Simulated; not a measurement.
CH$_{7}$GaSe: several calculations on one system

### Relaxation

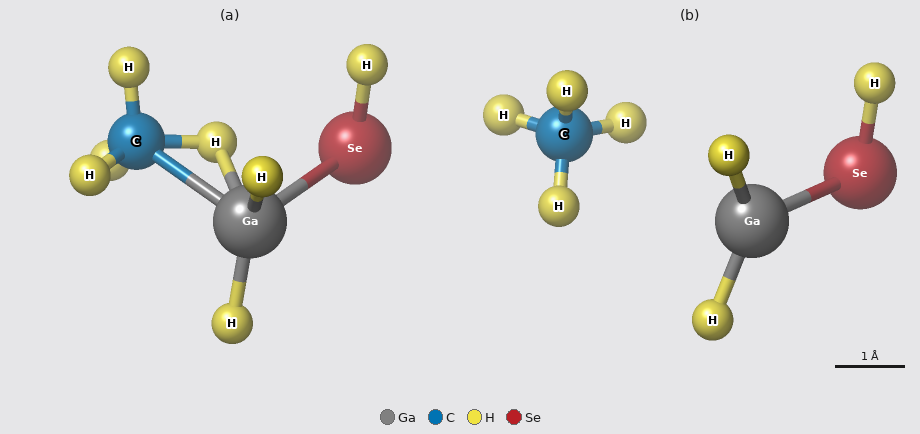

The structure of CH₇GaSe (started from a transition state, displaced along its imaginary mode) before (left) and after (right) a relaxation, at one scale.

The picture is a ball-and-stick view, seen from a free direction.

Level of theory: RKS PBE0-D4/def2-TZVP.

Input file:
```yaml
crystal:
  periodic: [false, false, false]
  atoms:
    - {symbol: Ga, position_ang: [-0.924821, -0.402017, -0.682853]}
    - {symbol: C, position_ang: [0.818111, 0.890334, -0.101272]}
    - {symbol: H, position_ang: [-0.559961, -0.935811, -2.102018]}
    - {symbol: H, position_ang: [-2.187296, 0.343763, -0.161292]}
    - {symbol: H, position_ang: [0.553025, -0.198588, 0.337230]}
    - {symbol: Se, position_ang: [-0.033713, -2.037934, 1.032493]}
    - {symbol: H, position_ang: [0.448037, 1.590540, -0.882125]}
    - {symbol: H, position_ang: [1.827336, 0.644051, -0.398672]}
    - {symbol: H, position_ang: [0.787706, 1.461748, 0.827678]}
    - {symbol: H, position_ang: [-0.728623, -1.355985, 2.130731]}
basis:
  gaussian: {orbitals: def2-TZVP}
hamiltonian: {xc: pbe0, dispersion: d4}
relax: {f_tol: 0.005, max_steps: 200}
```

Run as
```bash
dft run in.yaml --threads 8 --pin off --events-out ev --progress --plain --max-ram 19148MiB
```

Question: What changed between the two?

Answer: The atom that moves furthest after the best rigid fit is H8 (1.17 Å). Largest moves by element: H 1.17 Å, Se 0.81 Å, Ga 0.63 Å, C 0.53 Å. Among the contacts that change: H5–Se6 2.052 → 3.500 Å, Ga1–H5 1.807 → 3.056 Å, Ga1–C2 2.246 → 3.304 Å, Ga1–Se6 2.532 → 2.327 Å. Bonds break, among them: Ga1–C2 (2.25 → 3.30 Å), Ga1–H5 (1.81 → 3.06 Å). Bond angles that change, for instance: H5–C2–H7 138.8° → 110.2°, H5–C2–H8 95.7° → 108.9°, H5–C2–H9 99.1° → 109.9°. Over 34 accepted moves (38 points after the start) the energy falls by 1.229 eV. Largest force component: 1.1 eV/Å at the start, 0.0038 eV/Å at the end. The line search rejected the trial steps at points 21, 23, 33, 34 of the run, counted from 0. The forces were under the threshold at step 31 (counted from 0), but the run went on from there.

### Relaxation

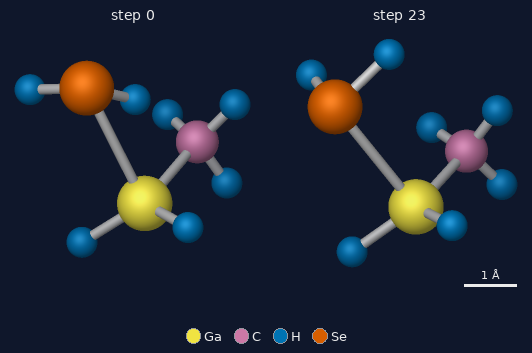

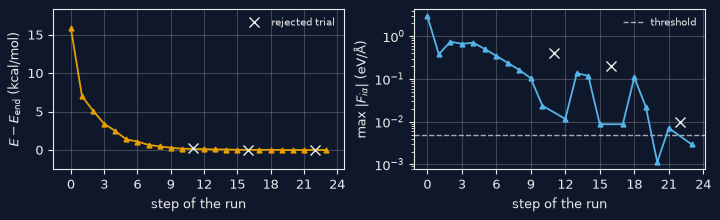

First and last geometry of a relaxation of CH₇GaSe (started from a transition state, displaced along its imaginary mode), with the history of the run. Style: ball-and-stick. Shown at a tilt.

Level of theory: RKS PBE0-D4/def2-TZVP. Set-up: force threshold 0.005 eV/Å; at most 200 steps.

Did the run converge, and what did it change?

Answer. It converged. An H atom moves most after the best rigid fit: 1.47 Å. Largest moves by element: H 1.47 Å, Se 0.50 Å, C 0.28 Å, Ga 0.18 Å. Among the contacts that change: H–Se 1.387 → 1.469 Å, Ga–Se 2.694 → 2.738 Å, C–Ga 2.015 → 1.982 Å, C–H 1.108 → 1.092 Å. Among the angles between lasting bonds that change: Ga–Se–H 47.0° → 97.2°, Ga–C–H 96.3° → 109.3°, C–Ga–Se 87.3° → 100.2°. Among other motions, groups turn about Ga–Se by about 45°. The energy falls by 15.9 kcal/mol in 20 accepted moves (23 points after the start). Largest force component: 3 eV/Å at the start, 0.0029 eV/Å at the end. The line search rejected the trial steps at points 11, 16, 22 of the run, counted from 0. The forces were under the threshold at step 20 (counted from 0), but the run went on from there.

### Reaction

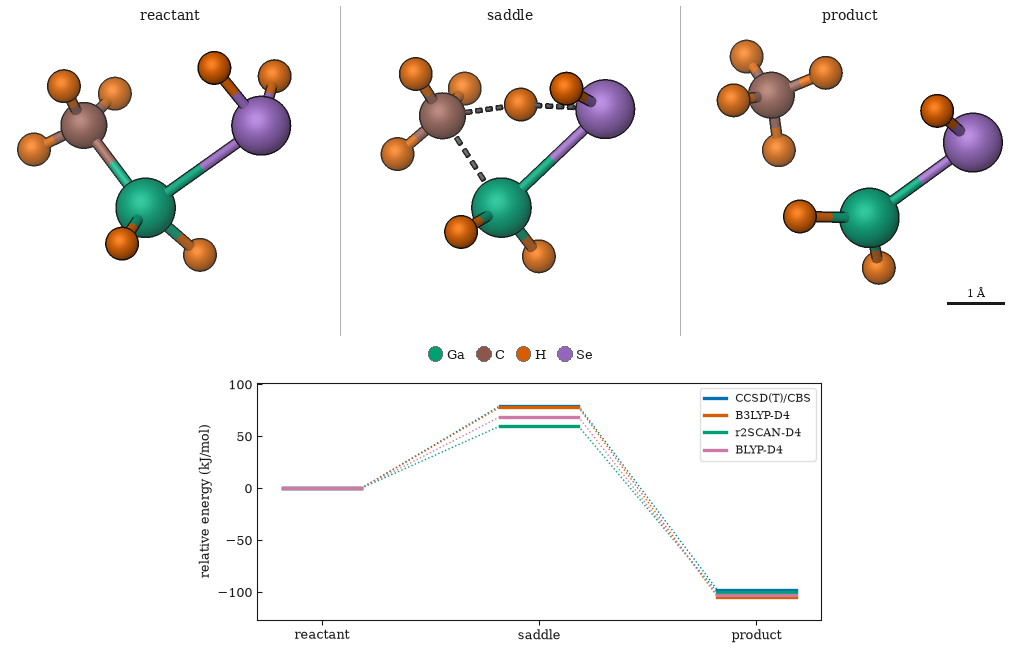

A reaction step of CH7GaSe, with its energy diagram. The picture is a ball-and-stick view, seen from a free direction. Dashed sticks mark bonds that form or break.

Stationary points at PBE0-D4/def2-TZVP, single-point energies with CCSD(T)/CBS, B3LYP-D4, r2SCAN-D4, BLYP-D4 (def2-TZVPP where no basis is named). The energies are electronic, without zero-point or thermal terms, and both ends are the minima reached downhill from the saddle, with any fragments still in contact. CCSD(T)/CBS stands for a frozen-core estimate: MP2 correlation extrapolated from def2-TZVPP and def2-QZVPP, CCSD(T) minus MP2 from the smaller set.

> Describe the step and its energetics.

Counted by bonded pieces, the reactant holds CH₇GaSe and the product holds CH₄ + GaH₃Se. From the reactant over the saddle to the product, a bond forms: C–H (3.56 → 1.56 → 1.09 Å). Bonds break: C–Ga (1.98 → 2.13 → 3.30 Å), H–Se (1.47 → 1.72 → 3.50 Å). Bonds that stay but change much: Ga–Se (2.74 → 2.61 → 2.33 Å). The saddle has one imaginary mode, 1026i cm⁻¹. With CCSD(T)/CBS the barrier is 79.6 kJ/mol from the reactant and 177.3 kJ/mol from the product, and the product lies 97.8 kJ/mol below the reactant.

```csv
level,barrier from the reactant (kJ/mol),barrier from the product (kJ/mol),the product less the reactant (kJ/mol)
CCSD(T)/CBS,79.6,177.3,−97.8
B3LYP-D4,78.1,182.4,−104.2
r2SCAN-D4,60.0,160.0,−100.0
BLYP-D4,68.9,171.8,−102.9
```

Against CCSD(T)/CBS, B3LYP-D4 comes closest on the barrier from the reactant (−1.4 kJ/mol) and r2SCAN-D4 misses most (−19.5 kJ/mol).

Wall-clock times with 10 atoms in the input, where recorded: BLYP-D4/def2-TZVPP (3 runs), 0.55 to 0.6 s each; B3LYP-D4/def2-TZVPP (3 runs), 0.75 to 0.85 s each; r2SCAN-D4/def2-TZVPP (3 runs), 0.95 to 1.1 s each; PBE0-D4/def2-TZVP (2 runs), 21 to 33 s each; PBE0-D4/def2-TZVP vibrational analysis (3 runs), 38 to 42 s each. They ran on 8 threads of Intel Xeon 6975P-C. The times give a sense of scale, and aren't a controlled comparison. The hosts were shared, so the times are rough. The program was a development build.
